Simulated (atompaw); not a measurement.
Pseudopotential generation, with input and output: Tm

System: thulium (Tm, Z = 69), core [Xe], reference valence 4f13 5d0 6s2 6p0, valence charge 15.
Method: PAW (atompaw) potential, PBEsol, scalar-relativistic, made with atompaw 4.2.0.5.

Input:
```
Tm 69
GGA-PBESOL scalarrelativistic loggrid 2001 logderivrange -2 5 176
6 6 5 4 0 0
6 1 0
5 2 0
4 3 13
0 0 0
c
c
c
c
c
v
c
c
c
c
v
c
c
v
v
3
3.00 2.86 2.95 2.05
y
2.25
n
y
0.5
n
y
0.8
n
y
0.7
n
custom rrkj gramschmidtortho sinc
bessel
3.00
3.00
3.00
3.00
3.00
3.00
1.15
1.15
```

The lines that ask for output files, and the closing END, are left off the end of the input.

Hardware: 1 CPU thread, shared host.

Command:
```bash
atompaw < Tm.input > Tm.log
```

Log:
```
 Completed calculations for Tm (AE)

 Exchange-correlation type: GGA, Perdew-Burke-Ernzerhof modified (PBEsol)

 Radial integration grid is logarithmic
 r0 =   9.8597753E-05 h =   6.8032450E-03   n =      2001 rmax =   8.0000000E+01

 Scalar relativistic calculation

 AEatom converged in  85 iterations
   nz     =  69.00
   delta  =       2.890112355896E-14

 All Electron Orbital energies:
  n  l      occupancy      energy
  1  0      2.0000000E+00 -4.3561648E+03
  2  0      2.0000000E+00 -7.3497200E+02
  3  0      2.0000000E+00 -1.6516427E+02
  4  0      2.0000000E+00 -3.2514504E+01
  5  0      2.0000000E+00 -3.9266889E+00
  6  0      2.0000000E+00 -2.8616316E-01
  2  1      6.0000000E+00 -6.4896835E+02
  3  1      6.0000000E+00 -1.3912710E+02
  4  1      6.0000000E+00 -2.3958970E+01
  5  1      6.0000000E+00 -1.9800387E+00
  6  1      0.0000000E+00 -8.0812744E-02
  3  2      1.0000000E+01 -1.0698235E+02
  4  2      1.0000000E+01 -1.2603806E+01
  5  2      0.0000000E+00 -5.9146363E-02
  4  3      1.3000000E+01 -2.3093317E-01

 Total energy
   Total                    :   -27126.38324608390030

 ---
 Completed calculations for Tm (SC)

 Exchange-correlation type: GGA, Perdew-Burke-Ernzerhof modified (PBEsol)

 Radial integration grid is logarithmic
 r0 =   9.8597753E-05 h =   6.8032450E-03   n =      2001 rmax =   8.0000000E+01

 Scalar relativistic calculation

 SCatom converged in   4 iterations
   nz     =  69.00
   delta  =       3.160687422575E-14

 Valence Electron Orbital energies:
  n  l      occupancy      energy
   6  0      2.0000000E+00 -2.8616316E-01
   6  1      0.0000000E+00 -8.0812740E-02
   5  2      0.0000000E+00 -5.9146361E-02
   4  3      1.3000000E+01 -2.3093316E-01

 Total energy
   Total                    :   -27126.38324607562026
   Valence                  :     -726.02615965765028

 PAW parameters:
       lmax =            3
         rc =    3.0126830550679071
        irc =         1519
   rc_shape =    2.8725689991053551
    rc_vloc =    2.9518162308818239
    rc_core =    2.0582048420225547
   Vloc: truncated form - Vps(r)=A.sin(qr)/r for r<rc
   Projector type: RRKJ pseudization + Gram-Schmidt ortho.
   Sinc^2 compensation charge shape zeroed at   2.8726E+00

 Number of basis functions     8
 No.   n  nodes  l      Energy         Cp coeff         Occ
  1    6    5    0   -0.2861632E+00  0.1000000E+01  0.2000000E+01
  2  999    6    0    0.2250000E+01  0.1053573E+00  0.0000000E+00
  3    6    4    1   -0.8081274E-01  0.1000000E+01  0.0000000E+00
  4  999    5    1    0.5000000E+00  0.9612090E-02  0.0000000E+00
  5    5    2    2   -0.5914636E-01  0.1000000E+01  0.0000000E+00
  6  999    3    2    0.8000000E+00  0.1792191E+00  0.0000000E+00
  7    4    0    3   -0.2309332E+00  0.1000000E+01  0.1300000E+02
  8  999    1    3    0.7000000E+00  0.1936397E+00  0.0000000E+00

 Eigenvalues of overlap operator (in the basis of projectors):
    1        4.05103955E-02
    2        1.67923939E-01
    3        6.02314722E-01
    4        1.70648768E+00
    5        5.33058921E+00
    6        5.77644616E+00
    7        1.87587946E+01
    8        1.09585357E+02

 Orbital leakage outside PAW augmentation regions
   orb  is_core?  %out_of_sphere
   1 0    T           0.00
   2 0    T           0.00
   3 0    T           0.00
   4 0    T           0.00
   5 0    T           0.14
   6 0    F          73.12
   2 1    T           0.00
   3 1    T           0.00
   4 1    T           0.00
   5 1    T           1.30
   6 1    F          93.43
   3 2    T           0.00
   4 2    T           0.00
   5 2    F          54.68
   4 3    F           0.68

 Summary of PAW energies
   Total valence energy     :   -726.02615982823761
   Smooth energy            :    101.71536883831928
   One center               :   -827.74152866655686
   Smooth kinetic           :    114.32118622533982
   Vloc energy              :      2.36274784140659
   Smooth exch-corr         :    -16.70748306490923
   One-center xc            :   -544.98888554330188
```

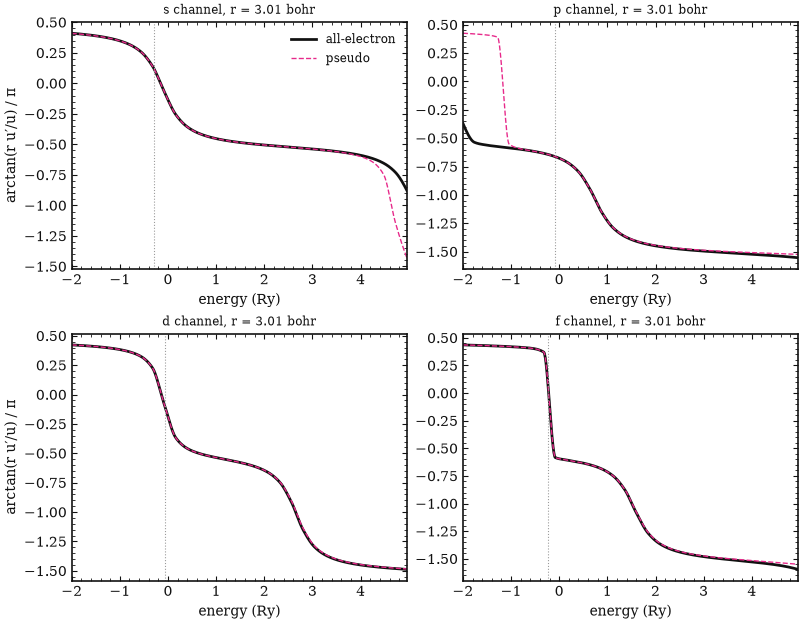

Unwrapped phase arctan(r u′/u) in units of π against energy, all-electron (solid) and pseudo (dashed); the pseudo phase is matched to the all-electron one at the reference energy. Here u = r R(r). A near-vertical step is a level narrower than the spacing of the points behind the curves. The dotted line marks the reference energy of the channel.

- Range over which the phases agree within 0.05 rad: s: up to about 4.1 Ry; p: between about -1.0 and 4.2 Ry; d: over the whole range drawn; f: up to about 4.2 Ry.
- Ghost states: Going away from the reference energies, the phases part by more than π/2 in: s at about 4.8 Ry (above its reference energy, pseudo phase lower); p at about -1.2 Ry (below its reference energy, pseudo phase higher, at the flagged ghost). Such a step is either a state that only one of the two atoms has or an ordinary level shifted in energy. The separate test gives: ghost state below the valence levels: p at -15.1 eV.

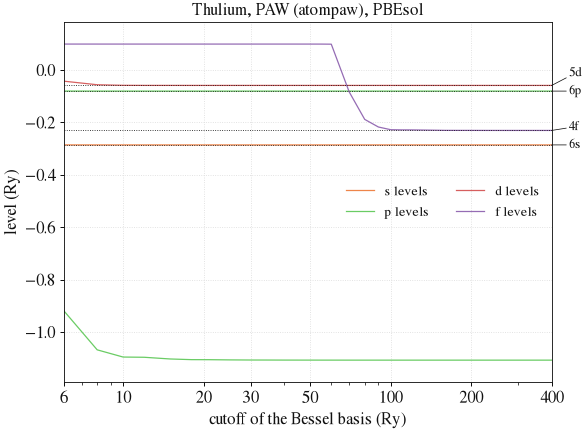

The pseudo-atom Hamiltonian at the reference potential is diagonalised in spherical Bessel functions (20 bohr box) up to the cutoff. Curves: the lowest levels of each channel that holds a bound state. Dotted lines: the all-electron valence levels.

- Ghost states: ghost state below the valence levels: p at -15.1 eV. A ghost is a state of the pseudo-atom that lies below a valence level of its channel, or is bound in a channel without one, and matches no all-electron valence level; bound levels above the valence ones can be real empty states. In Ry: p -1.11.
- All-electron valence levels: 6s: -0.29 Ry; 6p: -0.08 Ry; 5d: -0.06 Ry; 4f: -0.23 Ry.
- Onset of the ghost: the lowest p curve lies clearly below the lowest valence level of its channel already at the lowest cutoff, 6 Ry, and ends at -1.11 Ry.

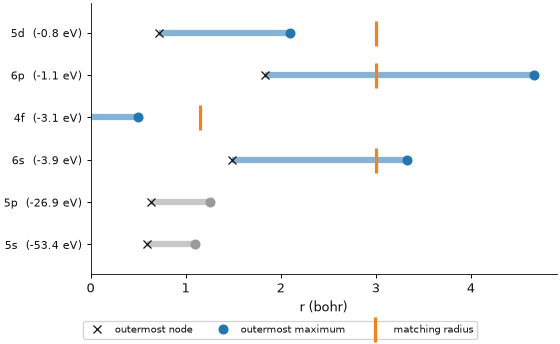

Outer shells of the all-electron reference atom: each bar runs from the outermost node (or the nucleus) to the outermost maximum of u(r); the tick is the radius chosen for the pseudo-wave. Shells without a tick have no pseudo-wave of their own. Levels, nodes and maxima are from ld1.x, scalar-relativistic.

- Radii against the shells: 6s: 3.00 bohr, between node and maximum; 4f: 1.15 bohr, outside the maximum; 6p: 3.00 bohr, between node and maximum; 5d: 3.00 bohr, outside the maximum.

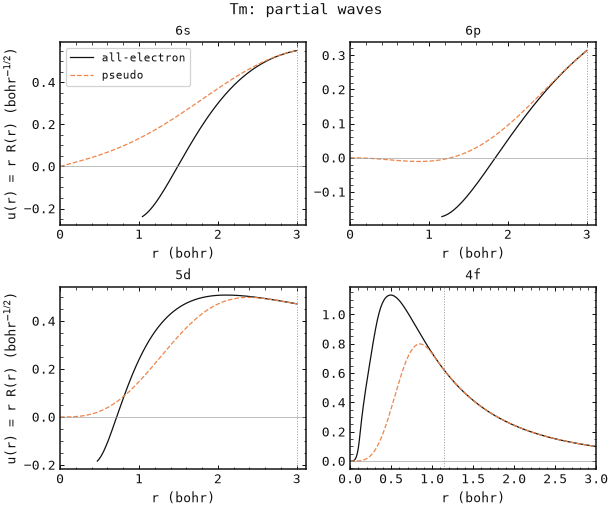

All-electron valence functions (solid) with their pseudo partners (dashed). Dotted lines mark the matching radii. The innermost oscillations of some all-electron curves aren't drawn. Pseudo-waves: 6s has no node; 6p has a node at about 1.3 bohr; 5d has no node; 4f has no node. The node in 6p is a flaw: the lowest valence state of a channel should be nodeless.

Key numbers:

- outcome: generated, with a ghost state
- cutoffs needed: 160 Ry and 230 Ry (the cutoffs, on a coarse ladder, from which the occupation-weighted sum of valence levels, in a spherical-Bessel basis at the reference potential, stays within 10 and 1 mRy of its value at 400 Ry); ghost states and empty shells don't enter this sum
- ghost test: ghost state below the valence levels: p at -15.1 eV (spherical-Bessel basis up to 400 Ry, 20 bohr box)
- lowest eigenvalue of the overlap operator S in a Bessel basis (separate test): 0.72 (d channel)
- overlap eigenvalues printed by atompaw (projector basis): 0.0405, 0.168, 0.602, 1.71, 5.33, 5.78, 18.8, 110
- share of each valence orbital outside the PAW sphere: 6s 73 %, 6p 93 %, 5d 55 %, 4f 1 %
- range over which the phases arctan(r u′/u) at the test radius agree within 0.05 rad (a looser test near the poles than one of phase shifts): s: up to about 4.1 Ry; p: between about -1.0 and 4.2 Ry; d: over the whole range computed; f: up to about 4.2 Ry
- valence energy, all-electron and PAW: −726.0262 and −726.0262 Ry
- wall time: 46 s

Notes:

The potential has a bound ghost state, so it can't be used as it stands.
